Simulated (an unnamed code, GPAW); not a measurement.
# Screening of a field by a 8-layer slab of Ag(111), part 2 of 3

How does a 8-layer slab of Ag(111) screen a perpendicular field?

GPAW 26.7.0 and the unnamed code; unnamed-code plane waves; slab in vacuum with a dipole correction, relaxation; PAW set soft_1 (the session's first sound run).

So far, upper work function (eV): step 2 (relaxing the atoms) 4.48.

## Step 3: Plane waves, PBE

The work function is the vacuum plateau of the electrostatic potential less the Fermi level; a dipole layer lets the two faces have plateaus of their own.

This step: GPAW, PAW setups; slab in vacuum (GPAW 26.7.0).

File run.py:

```python
import json
import numpy as np
from ase import Atoms
from gpaw import GPAW, PW

slab = Atoms(
    ['Ag', 'Ag', 'Ag', 'Ag', 'Ag', 'Ag', 'Ag', 'Ag'],
    positions=[
        [2.89207, 1.66974, 9.00000],
        [0.00000, 0.00000, 11.36136],
        [1.44603, 0.83487, 13.72273],
        [2.89207, 1.66974, 16.08409],
        [0.00000, 0.00000, 18.50848],
        [1.44603, 0.83487, 20.91899],
        [2.89207, 1.66974, 23.32148],
        [0.00000, 0.00000, 25.74247]],
    cell=[[2.89207, 0.0, 0.0], [1.44603, 2.5046, 0.0], [0.0, 0.0, 34.52954]],
    pbc=[True, True, False])

slab.calc = GPAW(mode=PW(400), xc='PBE', kpts={'size': (12, 12, 1), 'gamma': True},
                 occupations={'name': 'fermi-dirac', 'width': 0.1}, nbands='160%',
                 convergence={'density': 1e-05}, maxiter=200,
                 poissonsolver={'dipolelayer': 'xy'},
                 symmetry={'tolerance': 1e-3}, txt='slab.txt')
result = {}
energy = slab.get_potential_energy()
fermi = slab.calc.get_fermi_level()
v = slab.calc.get_electrostatic_potential().mean((0, 1)) - fermi
n = slab.calc.get_pseudo_density().mean((0, 1))
L = slab.cell[2, 2]
z = np.arange(len(v)) * L / len(v)
low, high = slab.positions[:, 2].min(), slab.positions[:, 2].max()
below, above = np.interp([low - 6.8, high + 6.8], z, v)
slopes = [np.interp(x, z, np.gradient(v, z)) for x in (low - 6.8, high + 6.8)]
eps = np.array([[slab.calc.get_eigenvalues(k, s) for k in range(len(slab.calc.get_ibz_k_points()))]
                for s in range(slab.calc.get_number_of_spins())]) - fermi
top, bottom = eps[eps < 0].max(), eps[eps > 0].min()
dipole = slab.get_dipole_moment()[2]
print(f'energy {energy:.4f} eV, Fermi level {fermi:.4f} eV, dipole {dipole:.5f} e A')
print(f'potential 6.8 A off the faces, from the Fermi level: lower {below:.4f} eV, upper {above:.4f} eV')
print(f'slope of the potential there: lower {slopes[0]:.5f}, upper {slopes[1]:.5f} eV/A')
print(f'nearest levels on the mesh: {top:.4f} and {bottom:.4f} eV')
print('magnetic moment', round(slab.get_magnetic_moment(), 3))
result.update(energy=energy, fermi=fermi, dipole=dipole, below=below, above=above, slopes=slopes, edges=[top, bottom],
              z=z.tolist(), v=v.tolist(), n=n.tolist(), positions=slab.positions.tolist(),
              forces=slab.get_forces(apply_constraint=False).tolist(), moments=slab.get_magnetic_moments().tolist())
json.dump(result, open('result.json', 'w'))
```

Command:

```sh
$ OMP_NUM_THREADS=1 OPENBLAS_NUM_THREADS=1 python run.py
```

Output:

```text
energy -21.8595 eV, Fermi level 2.4880 eV, dipole -0.00131 e A
potential 6.8 A off the faces, from the Fermi level: lower 4.4573 eV, upper 4.4928 eV
slope of the potential there: lower -0.00016, upper 0.00004 eV/A
nearest levels on the mesh: -0.0101 and 0.0225 eV
magnetic moment 0.0
```

Numbers from this step:

| Quantity | Value |
| --- | --- |
| dipole along the normal | -0.001310 e·Å |
| levels nearest the Fermi level on the mesh | -0.01005, 0.02248 eV from the Fermi level |
| upper work function | 4.493 eV |
| lower work function | 4.457 eV |

The electrostatic potential energy of an electron (without an applied field's), less the Fermi level, planar mean oscillates, so the rows of the table below give means over windows of 2.37 Å about each position, cut where the curve ends. Its maxima inside the range that stand out by 2 % of the span (Å: eV): 10.1: 0.716, 12.5: 0.780, 14.9: 0.796, 17.3: 1.09, 19.6: 0.984, 22.1: 1.02, 24.5: 1.03. Its minima: 9.0: -20.6, 11.3: -20.8, 13.7: -20.7, 16.1: -20.8, 18.6: -20.6, 20.9: -20.7, 23.3: -20.8, 25.8: -20.5.

Table of electrostatic potential energy of an electron (without an applied field's), less the Fermi level, planar mean by z; means over each step:

```
z (Å)  electrostatic potential energy of an electron (without an applied field's), less the Fermi level, planar mean (eV)
 1.19                                                                                                                4.46
 3.56                                                                                                                4.46
 5.93                                                                                                                4.40
 8.29                                                                                                               -6.13
10.67                                                                                                               -8.29
13.04                                                                                                               -8.21
15.41                                                                                                               -8.20
17.77                                                                                                               -7.85
20.14                                                                                                               -7.87
22.52                                                                                                               -7.92
24.89                                                                                                               -7.77
27.25                                                                                                                1.12
29.62                                                                                                                4.48
32.00                                                                                                                4.49
34.37                                                                                                                4.49
```

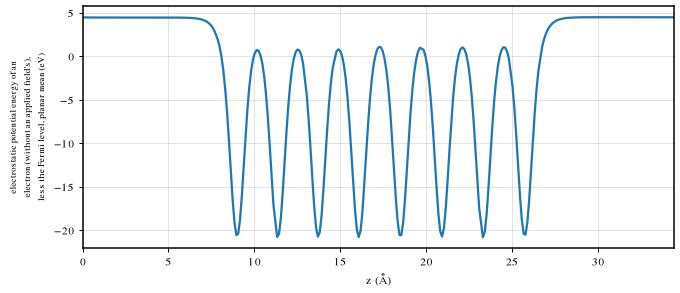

Electrostatic potential energy of an electron (without an applied field's), less the Fermi level, planar mean against z.

The pseudo valence density, planar mean oscillates, so the rows of the table below give means over windows of 2.37 Å about each position, cut where the curve ends. Its maxima inside the range that stand out by 2 % of the span (Å: e/Å³): 9.1: 2.52, 11.4: 2.50, 13.8: 2.47, 16.2: 2.44, 18.6: 2.54, 20.9: 2.57, 23.3: 2.57, 25.7: 2.52. Its minima: 10.1: 0.192, 12.5: 0.194, 14.9: 0.193, 17.3: 0.176, 19.6: 0.184, 22.0: 0.191, 24.6: 0.179.

Table of pseudo valence density, planar mean by z; means over each step:

```
z (Å)  pseudo valence density, planar mean (e/Å³)
 3.56                                      6.2e-6
 5.93                                     0.00213
 8.29                                       0.865
10.67                                       0.993
13.04                                       0.993
15.41                                       0.993
17.77                                       0.967
20.14                                       0.970
22.52                                       0.972
24.89                                       0.959
27.25                                       0.208
29.62                                      2.8e-4
32.00                                           0
```

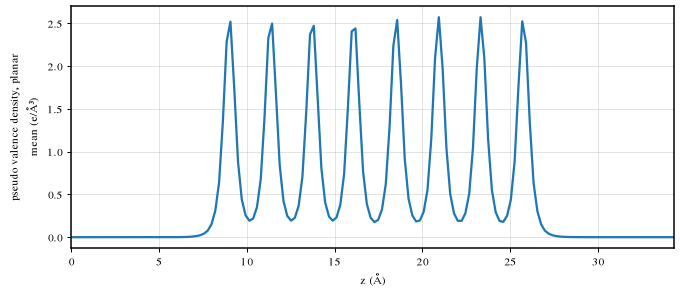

Pseudo valence density, planar mean, plotted against z.

Force by atom:

```
atom  x (eV/Å)  y (eV/Å)  z (eV/Å)   size
 Ag1     0.000     0.000    -0.167  0.167
 Ag2     0.000     0.000     0.036  0.036
 Ag3     0.000     0.000    -0.023  0.023
 Ag4     0.000     0.000     0.153  0.153
 Ag5     0.000     0.000    -0.003  0.003
 Ag6     0.000     0.000    -0.001  0.001
 Ag7     0.000     0.000    -0.005  0.005
 Ag8     0.000     0.000     0.005  0.005
```

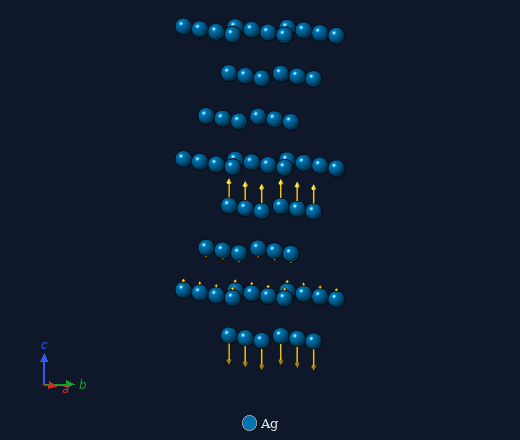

Force as arrows, the longest 0.167 eV/Å. 3×2×1 cells are drawn. Some periodic images of atoms are drawn too.

The potential is flat to 1.6e-4 eV/Å where it is read, so the vacuum is wide enough. The geometry is the other program's minimum; here the largest force on a free atom is 0.0051 eV/Å.

## Step 4: Field on

A uniform field along the normal polarises the slab; the atoms stay fixed, so this is the electronic response alone.

Edit run.py of step 3 so:

```diff
@@ -4,2 +4,3 @@
 from gpaw import GPAW, PW
+from gpaw.external import ConstantElectricField
 
@@ -23,2 +24,3 @@
                  poissonsolver={'dipolelayer': 'xy'},
+                 external=ConstantElectricField(-0.2, [0, 0, 1]),
                  symmetry={'tolerance': 1e-3}, txt='slab.txt')
```

Output:

```text
energy -21.8759 eV, Fermi level 2.4771 eV, dipole -0.16214 e A
potential 6.8 A off the faces, from the Fermi level: lower 2.4757 eV, upper 6.5263 eV
slope of the potential there: lower -0.00006, upper 0.00002 eV/A
nearest levels on the mesh: -0.0097 and 0.0226 eV
magnetic moment 0.0
```

Numbers from this step:

- dipole along the normal: -0.1621 e·Å
- levels nearest the Fermi level on the mesh: -0.009744, 0.02259 eV from the Fermi level
- potential below the slab, the applied field's own ramp left out: 2.476 eV from the Fermi level
- potential above the slab, the applied field's own ramp left out: 6.526 eV from the Fermi level

The electrostatic potential energy of an electron (without an applied field's), less the Fermi level, planar mean oscillates, so the rows of the table below give means over windows of 2.37 Å about each position, cut where the curve ends. Its maxima inside the range that stand out by 2 % of the span (Å: eV): 10.1: -0.710, 12.5: -0.171, 14.9: 0.321, 17.3: 1.09, 19.6: 1.46, 22.1: 2.00, 24.5: 2.47, 33.3: 6.53. Its minima: 9.0: -22.2, 11.3: -22.0, 13.7: -21.4, 16.1: -21.0, 18.6: -20.3, 20.9: -20.0, 23.3: -19.6, 25.8: -18.8.

Table of electrostatic potential energy of an electron (without an applied field's), less the Fermi level, planar mean by z; means over each step:

```
z (Å)  electrostatic potential energy of an electron (without an applied field's), less the Fermi level, planar mean (eV)
 1.19                                                                                                                2.64
 3.56                                                                                                                2.48
 5.93                                                                                                                2.42
 8.29                                                                                                               -7.92
10.67                                                                                                               -9.61
13.04                                                                                                               -9.06
15.41                                                                                                               -8.57
17.77                                                                                                               -7.75
20.14                                                                                                               -7.30
22.52                                                                                                               -6.87
24.89                                                                                                               -6.24
27.25                                                                                                                3.06
29.62                                                                                                                6.52
32.00                                                                                                                6.53
34.37                                                                                                                6.37
```

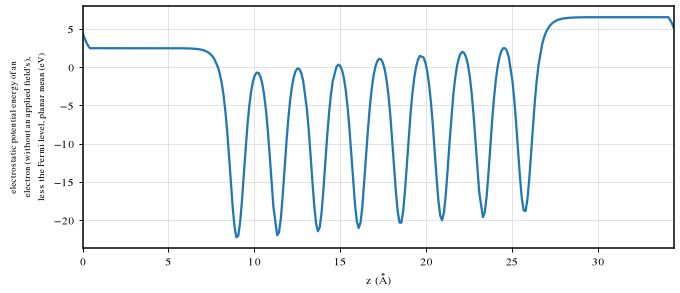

Electrostatic potential energy of an electron (without an applied field's), less the Fermi level, planar mean, plotted against z.

Force by atom:

```
atom  x (eV/Å)  y (eV/Å)  z (eV/Å)   size
 Ag1     0.000     0.000    -0.163  0.163
 Ag2     0.000     0.000     0.034  0.034
 Ag3     0.000     0.000    -0.023  0.023
 Ag4     0.000     0.000     0.154  0.154
 Ag5     0.000     0.000    -0.001  0.001
 Ag6     0.000     0.000    -0.002  0.002
 Ag7     0.000     0.000    -0.008  0.008
 Ag8     0.000     0.000     0.011  0.011
```

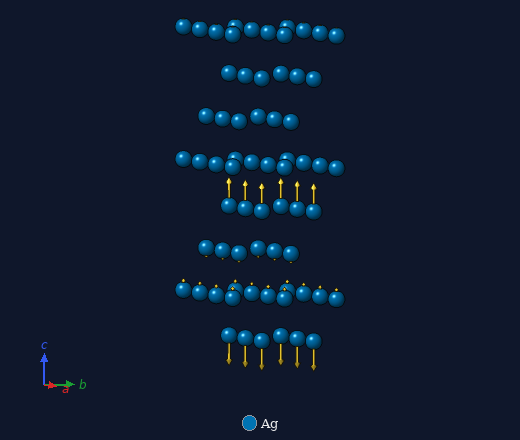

Force as arrows, the longest 0.163 eV/Å. 3×2×1 cells are drawn. Some periodic images of atoms are drawn too.

The dipole is now -0.162 e Å, against -0.0013 in the run without a field.

## Step 5: In a field

Edit run.py of step 4 so:

```diff
@@ -24,3 +24,3 @@
                  poissonsolver={'dipolelayer': 'xy'},
-                 external=ConstantElectricField(-0.2, [0, 0, 1]),
+                 external=ConstantElectricField(-0.1, [0, 0, 1]),
                  symmetry={'tolerance': 1e-3}, txt='slab.txt')
```

Output:

```text
energy -21.8637 eV, Fermi level 2.4831 eV, dipole -0.08171 e A
potential 6.8 A off the faces, from the Fermi level: lower 3.4660 eV, upper 5.5075 eV
slope of the potential there: lower -0.00014, upper 0.00002 eV/A
nearest levels on the mesh: -0.0099 and 0.0225 eV
magnetic moment 0.0
```

This step gave:

```
dipole along the normal                                         : -0.08171 e·Å
levels nearest the Fermi level on the mesh                      : -0.009931, 0.02250 eV from the Fermi level
potential below the slab, the applied field's own ramp left out : 3.466 eV from the Fermi level
potential above the slab, the applied field's own ramp left out : 5.508 eV from the Fermi level
```

The electrostatic potential energy of an electron (without an applied field's), less the Fermi level, planar mean oscillates, so the rows of the table below give means over windows of 2.37 Å about each position, cut where the curve ends. Its maxima inside the range that stand out by 2 % of the span (Å: eV): 10.1: 0.00335, 12.5: 0.305, 14.9: 0.559, 17.3: 1.09, 19.6: 1.22, 22.1: 1.51, 24.5: 1.75, 33.3: 5.51. Its minima: 9.0: -21.4, 11.3: -21.4, 13.7: -21.1, 16.1: -20.9, 18.6: -20.5, 20.9: -20.4, 23.3: -20.2, 25.8: -19.7.

Table of electrostatic potential energy of an electron (without an applied field's), less the Fermi level, planar mean by z; means over each step:

```
z (Å)  electrostatic potential energy of an electron (without an applied field's), less the Fermi level, planar mean (eV)
 1.19                                                                                                                3.55
 3.56                                                                                                                3.47
 5.93                                                                                                                3.41
 8.29                                                                                                               -7.02
10.67                                                                                                               -8.95
13.04                                                                                                               -8.63
15.41                                                                                                               -8.38
17.77                                                                                                               -7.80
20.14                                                                                                               -7.59
22.52                                                                                                               -7.39
24.89                                                                                                               -7.00
27.25                                                                                                                2.09
29.62                                                                                                                5.50
32.00                                                                                                                5.51
34.37                                                                                                                5.43
```

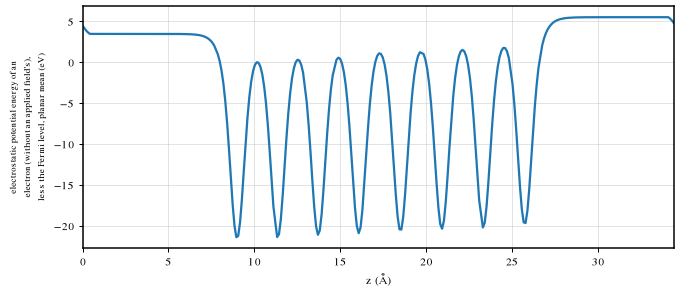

Electrostatic potential energy of an electron (without an applied field's), less the Fermi level, planar mean against z.

Force by atom:

```
atom  x (eV/Å)  y (eV/Å)  z (eV/Å)   size
 Ag1     0.000     0.000    -0.165  0.165
 Ag2     0.000     0.000     0.034  0.034
 Ag3     0.000     0.000    -0.024  0.024
 Ag4     0.000     0.000     0.153  0.153
 Ag5     0.000     0.000    -0.003  0.003
 Ag6     0.000     0.000    -0.002  0.002
 Ag7     0.000     0.000    -0.007  0.007
 Ag8     0.000     0.000     0.008  0.008
```

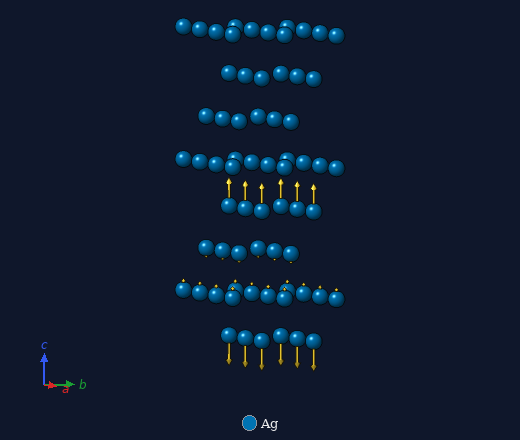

Force as arrows, the longest 0.165 eV/Å. 3×2×1 cells are drawn. Some periodic images of atoms are drawn too.

The dipole is now -0.0817 e Å, against -0.0013 in the run without a field.

## Step 6: Field on

Edit run.py of step 5 so:

```diff
@@ -24,3 +24,3 @@
                  poissonsolver={'dipolelayer': 'xy'},
-                 external=ConstantElectricField(-0.1, [0, 0, 1]),
+                 external=ConstantElectricField(-0.05, [0, 0, 1]),
                  symmetry={'tolerance': 1e-3}, txt='slab.txt')
```

Output:

```text
energy -21.8606 eV, Fermi level 2.4859 eV, dipole -0.04147 e A
potential 6.8 A off the faces, from the Fermi level: lower 3.9620 eV, upper 4.9982 eV
slope of the potential there: lower -0.00013, upper 0.00002 eV/A
nearest levels on the mesh: -0.0100 and 0.0225 eV
magnetic moment 0.0
```

## Step 7: In a field

Edit run.py of step 6 so:

```diff
@@ -24,3 +24,3 @@
                  poissonsolver={'dipolelayer': 'xy'},
-                 external=ConstantElectricField(-0.05, [0, 0, 1]),
+                 external=ConstantElectricField(0.05, [0, 0, 1]),
                  symmetry={'tolerance': 1e-3}, txt='slab.txt')
```

Output:

```text
energy -21.8604 eV, Fermi level 2.4902 eV, dipole 0.03870 e A
potential 6.8 A off the faces, from the Fermi level: lower 4.9531 eV, upper 3.9866 eV
slope of the potential there: lower -0.00016, upper 0.00002 eV/A
nearest levels on the mesh: -0.0100 and 0.0225 eV
magnetic moment 0.0
```

The electrostatic potential energy of an electron (without an applied field's), less the Fermi level, planar mean oscillates, so the rows of the table below give means over windows of 2.37 Å about each position, cut where the curve ends. Its maxima inside the range that stand out by 2 % of the span (Å: eV): 10.1: 1.07, 12.5: 1.02, 14.9: 0.915, 17.3: 1.09, 19.6: 0.865, 22.1: 0.782, 24.5: 0.665. Its minima: 9.0: -20.1, 11.3: -20.5, 13.7: -20.6, 16.1: -20.7, 18.6: -20.7, 20.9: -20.9, 23.3: -21.1, 25.8: -20.9.

Table of electrostatic potential energy of an electron (without an applied field's), less the Fermi level, planar mean by z; means over each step:

```
z (Å)  electrostatic potential energy of an electron (without an applied field's), less the Fermi level, planar mean (eV)
 1.19                                                                                                                4.91
 3.56                                                                                                                4.95
 5.93                                                                                                                4.89
 8.29                                                                                                               -5.69
10.67                                                                                                               -7.96
13.04                                                                                                               -8.00
15.41                                                                                                               -8.11
17.77                                                                                                               -7.88
20.14                                                                                                               -8.02
22.52                                                                                                               -8.18
24.89                                                                                                               -8.15
27.25                                                                                                               0.641
29.62                                                                                                                3.98
32.00                                                                                                                3.99
34.37                                                                                                                4.02
```

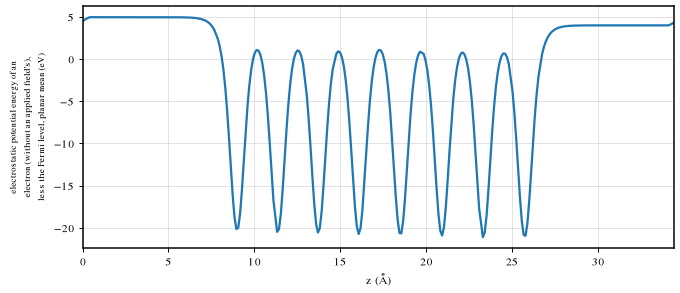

Electrostatic potential energy of an electron (without an applied field's), less the Fermi level, planar mean against z.

(Continued in part 3 of 3.)

[Logs are printed without paths, hosts, clocks, repeated set-up lines and the standing remarks that a program may print on its own settings, such as how far it seeks lower states.]

[Hosts, paths, dates, database ids (printed as entryN), source tags and the programs' standing remarks are cut or masked in the printed files.]
